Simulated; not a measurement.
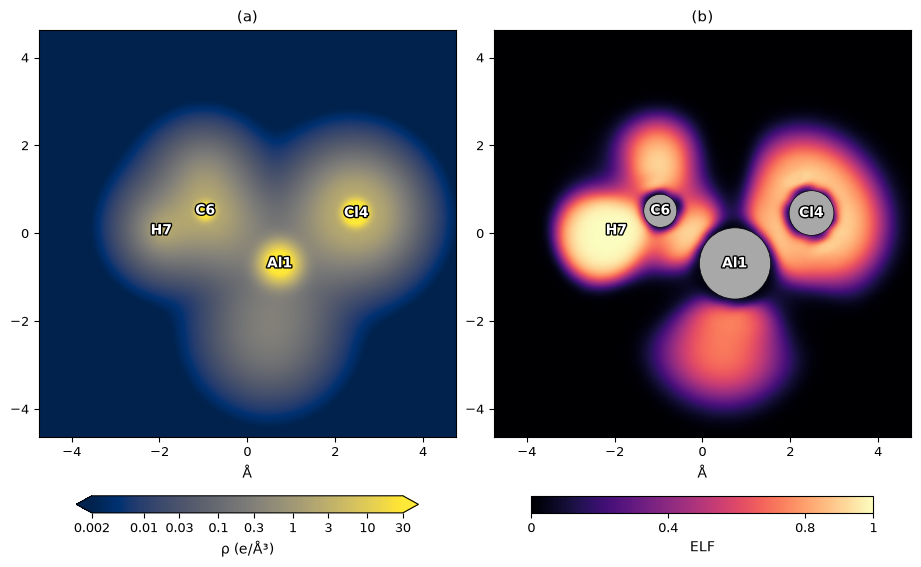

Figure 1: CH$_{5}$AlCl$_{2}$. (a) total electron density; (b) ELF on the plane of atoms Cl4, Al1 and C6. Grey discs cover the atomic cores in the ELF map.

A transition-state structure; geometry: PBE0-D4/def2-TZVP.

All numbers below come from an electronic-structure code, RKS PBE0-D4/def2-TZVPP.

Input file:

```
crystal:
  periodic: [false, false, false]
  atoms:
    - {symbol: Al, position_ang: [-0.629692, 0.101566, -0.812652]}
    - {symbol: H, position_ang: [0.539256, 1.351621, -1.026364]}
    - {symbol: Cl, position_ang: [-0.381539, -1.389507, -2.248673]}
    - {symbol: Cl, position_ang: [-2.489292, 0.909044, -0.328087]}
    - {symbol: H, position_ang: [0.706189, 0.765508, -0.142071]}
    - {symbol: C, position_ang: [0.499940, -0.285547, 0.891870]}
    - {symbol: H, position_ang: [1.493509, -0.727276, 0.806260]}
    - {symbol: H, position_ang: [0.450600, 0.391278, 1.746054]}
    - {symbol: H, position_ang: [-0.188971, -1.116587, 1.113764]}
basis:
  gaussian: {orbitals: def2-TZVPP}
hamiltonian: {xc: pbe0, dispersion: d4}
output: {orbitals: {seedname: orbitals}}
```

Launched as:

```sh
dft run in.yaml --threads 4 --pin off --events-out ev --progress --plain --max-ram 9574MiB
```

Question: Interpret the plot.

Answer: The plane passes through Al, Cl, C and H nuclei. C–Al (2.08 Å): ρ is about 0.55 e/Å³ halfway; the ELF peaks at about 0.90 between the atoms: a polar covalent bond. Al–Cl (2.08 Å): ρ at the midpoint is about 0.76 e/Å³; the ELF peaks at about 0.85 in the valence shell of Cl, 0.9 Å from its nucleus, and is about 0.80 at the midpoint. C–H (1.09 Å): ρ at the midpoint is about 2 e/Å³; the ELF climbs to about 1 towards the hydrogen, as it does in any bond to H: a covalent bond by its length. The ELF also peaks beside Cl4, away from the bonds: lone-pair regions.

Timing: a run of the PBE0-D4/def2-TZVPP calculation behind this (9 atoms in its input) needed 2.8 s (wall time) on 4 threads of Arm Neoverse V1. The host was shared, and the program was a development build.
